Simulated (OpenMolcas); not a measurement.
# triplet CF2: a chain of runs

Aim: a single-point energy (UHF/STO-3G), then a single-point energy (CASSCF(2,2)/STO-3G), then the energy (CASPT2(2,2)/STO-3G), then the energy (SC-NEVPT2(2,2)/STO-3G), then a single-point energy (MRCI(2,2)/STO-3G) of triplet CF2. 

Program for the calculation: OpenMolcas 26.06.

2 further runs of the same task are left out: 1 for a known fault of the program, 1 set aside as unsound or not needed.

## Step 1: The molecule

The species is CF2 (3 atoms), meant as a triplet with charge 0. As SMILES of the parent species, `F[C]F`. The coordinates come from a GFN2-xTB relaxation. That shape belongs to the parent species and isn't relaxed for this state.

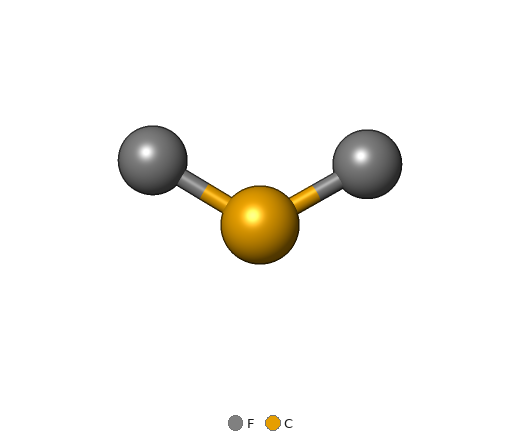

The structure, seen from a chosen angle (fluorine grey, carbon amber).

## Step 2: A single-point energy at UHF/STO-3G (run 1)

Input file step1.inp:

```
* CF2 Hartree-Fock

&GATEWAY
  BasLib=$CurrDir
  Coord
  3
  angstrom
  F        0.396940       1.032800       0.332770
  C        0.326820      -0.272180       0.149730
  F       -0.723760      -0.760620      -0.482500
  Basis=STO-3G
  Group=NoSym

&SEWARD

&SCF
  UHF
  Spin=3
  Scramble=0.25
  PrOrbitals=1 1
```

The basis set STO-3G is read from a file made from the Basis Set Exchange's data (not shown).

The run is started by

```console
$ export MOLCAS_MEM=1860
$ pymolcas step1.inp > step1.log
```

Output:

```text
--- Start Module: gateway ---
[...]
--- Stop Module: gateway /rc=_RC_ALL_IS_WELL_ ---
--- Start Module: seward ---
[...]
      Basis functions           15
--- Stop Module: seward /rc=_RC_ALL_IS_WELL_ ---
--- Start Module: scf ---
[...]
       Convergence after  14 Iterations
[...]
::    Total SCF energy                               -233.3652879070
[...]
      Total spin, S                                     1.0019701315
[...]
      Total electronic charge=   24.000000
      Total            charge=   -0.000000
[...]
      Dipole Moment (debye):
      Origin of the operator (angstrom)=   -0.0457    0.0381   -0.0210
                   X=  3.8858E-01               Y= -3.2309E-01               Z=  1.7808E-01           Total=  5.3581E-01
      Quadrupole Moment (debye*angstrom):
[...]
--- Stop Module: scf /rc=_RC_ALL_IS_WELL_ ---
[...]
```

It took 1.6 s on 1 thread of Arm Neoverse V2, shared host; peak memory 0.37 GiB.

## Step 3: The energy at CASSCF(2,2)/STO-3G (run 2)

Input file step2.inp:

```
&GATEWAY
BasLib
$CurrDir
Coord
3
angstrom
F        0.396940       1.032800       0.332770
C        0.326820      -0.272180       0.149730
F       -0.723760      -0.760620      -0.482500
Basis
STO-3G
Group
NoSym
&SEWARD
&RASSCF
FileOrb
$CurrDir/step1.UnaOrb
Spin
3
Nactel
2 0 0
Inactive
11
Ras2
2
OrbListing
Nothing
OrbAppear
Compact
```

The basis set STO-3G is read from a file made from the Basis Set Exchange's data (not shown).

The run is started by

```console
$ export MOLCAS_MEM=1860
$ pymolcas step2.inp > step2.log
```

Output:

```text
--- Start Module: gateway ---
[...]
--- Stop Module: gateway /rc=_RC_ALL_IS_WELL_ ---
--- Start Module: seward ---
[...]
      Basis functions           15
--- Stop Module: seward /rc=_RC_ALL_IS_WELL_ ---
--- Start Module: rasscf ---
[...]
      Number of active orbitals                  2
[...]
      Spin quantum number                      1.0
[...]
      Active orbitals                            2
[...]
      Number of CSFs                             1
[...]
      Number of root(s) required                 1
[...]
      Convergence after  7 iterations
[...]
      printout of CI-coefficients larger than  0.05 for root  1
      energy=    -233.363667
      conf/sym  11     Coeff  Weight
             1  uu   1.00000 1.00000
      Natural orbitals and occupation numbers for root  1
      sym 1:   1.000000   1.000000
      ************************************************************************************************************************
      *                                                    Final results                                                     *
[...]
::    RASSCF root number  1 Total energy:   -233.36366712
[...]
      Total electronic charge=   24.000000
      Total            charge=   -0.000000
[...]
      Dipole Moment (debye):
      Origin of the operator (angstrom)=   -0.0457    0.0381   -0.0210
                   X=  3.9995E-01               Y= -3.3255E-01               Z=  1.8329E-01           Total=  5.5150E-01
      Quadrupole Moment (debye*angstrom):
[...]
--- Stop Module: rasscf /rc=_RC_ALL_IS_WELL_ ---
[...]
```

It took 1.5 s on 1 thread of Arm Neoverse V2, shared host; peak memory 0.36 GiB.

## Step 4: The energy at CASPT2(2,2)/STO-3G (run 3)

Input file step3.input:

```
>>> EXPORT MOLCAS_PRINT=2

&GATEWAY
 BasLib=$CurrDir
 Coord
 3
 angstrom
 F        0.396940       1.032800       0.332770
 C        0.326820      -0.272180       0.149730
 F       -0.723760      -0.760620      -0.482500
 Basis=STO-3G
 Group=NoSym

&SEWARD

&RASSCF
 FileOrb=$CurrDir/step2.RasOrb
 Spin=3
 Nactel=2 0 0
 Inactive=11
 Ras2=2
 OrbListing=Nothing
 OrbAppear=Compact

&CASPT2
 Imaginary=0.1
 Frozen=3
```

The basis set STO-3G is read from a file made from the Basis Set Exchange's data (not shown).

The run is started by

```console
$ export MOLCAS_MEM=1860
$ pymolcas step3.input > step3.log
```

Output:

```text
--- Start Module: gateway ---
[...]
--- Stop Module: gateway /rc=_RC_ALL_IS_WELL_ ---
[...]
      Basis functions           15
[...]
--- Start Module: rasscf ---
[...]
      Number of active orbitals                  2
[...]
      Spin quantum number                      1.0
[...]
      Active orbitals                            2
[...]
      Number of CSFs                             1
[...]
      Number of root(s) required                 1
[...]
      Convergence after  4 iterations
[...]
      printout of CI-coefficients larger than  0.05 for root  1
      energy=    -233.363667
      conf/sym  11     Coeff  Weight
             1  uu   1.00000 1.00000
      Natural orbitals and occupation numbers for root  1
      sym 1:   1.000000   1.000000
      ************************************************************************************************************************
      *                                                    Final results                                                     *
[...]
::    RASSCF root number  1 Total energy:   -233.36366712
[...]
      Total electronic charge=   24.000000
      Total            charge=   -0.000000
[...]
      Dipole Moment (debye):
      Origin of the operator (angstrom)=   -0.0457    0.0381   -0.0210
                   X=  3.9995E-01               Y= -3.3255E-01               Z=  1.8329E-01           Total=  5.5149E-01
      Quadrupole Moment (debye*angstrom):
[...]
--- Stop Module: rasscf /rc=_RC_ALL_IS_WELL_ ---
--- Start Module: caspt2 ---
[...]
      E2 (Variational):          -0.0662558075
      Total energy:            -233.4299229305
[...]
      Reference weight:           0.97157
[...]
::    CASPT2 Root  1     Total energy:   -233.42992293
[...]
--- Stop Module: caspt2 /rc=_RC_ALL_IS_WELL_ ---
[...]
```

It took 1.6 s on 1 thread of Arm Neoverse V2, shared host; peak memory 0.37 GiB.

## Step 5: A single-point energy at SC-NEVPT2(2,2)/STO-3G (run 4)

Input file step4.input:

```
&GATEWAY
  BASLIB=$CurrDir
  COORD
  3
  angstrom
  F        0.396940       1.032800       0.332770
  C        0.326820      -0.272180       0.149730
  F       -0.723760      -0.760620      -0.482500
  BASIS=STO-3G
  GROUP=NoSym

&SEWARD

&RASSCF
  FILEORB=$CurrDir/step2.RasOrb
  SPIN=3
  NACTEL=2 0 0
  INACTIVE=11
  RAS2=2
  ORBLISTING=Nothing
  ORBAPPEAR=Compact

&CASPT2
  SC-NEVPT2
  FROZEN=3
```

The basis set STO-3G is read from a file made from the Basis Set Exchange's data (not shown).

The run is started by

```console
$ export MOLCAS_MEM=1860
$ pymolcas step4.input > step4.log
```

Output:

```text
--- Start Module: gateway ---

                                              &GATEWAY

                       available to each process: 1.9 GB of memory, 1 thread

 Basis Set     1 Label: F.STO-3G
 Basis set is read from library:.
 basistype.tbl is not found

 Basis Set     2 Label: C.STO-3G
 Basis set is read from library:.
 basistype.tbl is not found

 Basis Set     3 Label: F.STO-3G
 Basis set is read from library:.
 basistype.tbl is not found

++    Symmetry information:
      ---------------------

[... 218 lines left out ...]
      Note: transformation to natural orbitals
[... 7 lines left out ...]
      Natural orbitals and occupation numbers for root  1
[... 20 lines left out ...]
      Final state energy(ies):
[... 60 lines left out ...]
      Natural orbitals for root   1 are written to the RASORB.1 file
[... 75 lines left out ...]
 Compute H0 matrices for state    1
[... 14 lines left out ...]
--- Stop Module: caspt2 /rc=-6 ---

.########################.
.# Non-zero return code #.
.########################.

    Timing: Wall=1.31 User=1.02 System=0.28
```

It took 1.5 s on 1 thread of Arm Neoverse V2, shared host; peak memory 0.37 GiB.

The run ended with an error.

## Step 6: A single-point energy at MRCI(2,2)/STO-3G (run 5)

Input file step5.input:

```
>>> EXPORT MOLCAS_PRINT=2

&gateway
 baslib = $CurrDir
 coord
 3
 angstrom
 F        0.396940       1.032800       0.332770
 C        0.326820      -0.272180       0.149730
 F       -0.723760      -0.760620      -0.482500
 basis = STO-3G
 group = NoSym

&seward

&rasscf
 fileorb = $CurrDir/step2.RasOrb
 spin = 3
 nactel = 2 0 0
 inactive = 11
 ras2 = 2
 orblisting = Nothing
 orbappear = Compact

&motra
 lumorb
 frozen = 3

&guga
 electrons = 18
 spin = 3
 inactive = 8
 active = 2
 ciall = 1

&mrci
 sdci
```

The basis set STO-3G is read from a file made from the Basis Set Exchange's data (not shown).

The run is started by

```console
$ export MOLCAS_MEM=1860
$ pymolcas step5.input > step5.log
```

Output:

```text
--- Start Module: gateway ---
[...]
--- Stop Module: gateway /rc=_RC_ALL_IS_WELL_ ---
[...]
      Basis functions           15
[...]
      Number of active orbitals                  2
[...]
      Spin quantum number                      1.0
[...]
      Active orbitals                            2
[...]
      Number of CSFs                             1
[...]
      Number of root(s) required                 1
[...]
      Convergence after  4 iterations
[...]
      printout of CI-coefficients larger than  0.05 for root  1
      energy=    -233.363667
      conf/sym  11     Coeff  Weight
             1  uu   1.00000 1.00000
      Natural orbitals and occupation numbers for root  1
      sym 1:   1.000000   1.000000
      ************************************************************************************************************************
      *                                                    Final results                                                     *
[...]
::    RASSCF root number  1 Total energy:   -233.36366712
[...]
      Dipole Moment (debye):
      Origin of the operator (angstrom)=   -0.0457    0.0381   -0.0210
                   X=  3.9995E-01               Y= -3.3255E-01               Z=  1.8329E-01           Total=  5.5149E-01
      Quadrupole Moment (debye*angstrom):
[...]
--- Start Module: guga ---
[...]
--- Stop Module: guga /rc=_RC_ALL_IS_WELL_ ---
--- Start Module: mrci ---
[...]
       (But an ACPF correction will be computed)
       USE THE DEFAULT ACPF G-VALUE GFAC=  0.11111111111111110
[...]
                      CI ENERGY:  -233.44513335
[...]
                ACPF CORRECTION:    -0.00396699
[...]
      Total electronic charge=   24.000000
      Total            charge=   -0.000000
[...]
     ACPF CORRECTION:     -0.00396699
[...]
  CI State   1     Total energy:   -233.44513335     QDav:     -0.00449020     QACPF:     -0.00396699
[...]
```

It took 1.7 s on 1 thread of Arm Neoverse V2, shared host; peak memory 0.37 GiB.

## Step 7: What came out

| quantity | value |
| --- | --- |
| run 1, UHF/STO-3G: total energy | -233.36529 Eh |
| run 1, UHF/STO-3G: dipole moment | 0.54 D |
| run 1, UHF/STO-3G: HOMO energy (highest over α and β) | -7.57 eV |
| run 1, UHF/STO-3G: LUMO energy (lowest over α and β) | 6.29 eV |
| run 1, UHF/STO-3G: ⟨S²⟩ | 2.006 |
| run 2, CASSCF(2,2)/STO-3G: total energy | -233.36367 Eh |
| run 2, CASSCF(2,2)/STO-3G: dipole moment (CASSCF density) | 0.55 D |
| run 3, CASPT2(2,2)/STO-3G: total energy | -233.42992 Eh |
| run 3, CASPT2(2,2)/STO-3G: dipole moment (CASSCF density) | 0.55 D |
| run 5, MRCI(2,2)/STO-3G: total energy | -233.44513 Eh |
| run 5, MRCI(2,2)/STO-3G: dipole moment (CASSCF density) | 0.55 D |
| run 4, SC-NEVPT2(2,2)/STO-3G | no result (crashed) |

In words: Mulliken charges (run 2, CASSCF(2,2)/STO-3G) run from -0.12 on F1 to +0.24 on C2. Mulliken charges (run 3, CASPT2(2,2)/STO-3G) of the CASSCF density run from -0.12 on F1 to +0.24 on C2; they depend strongly on the basis. 1 of the 5 runs did not end normally.
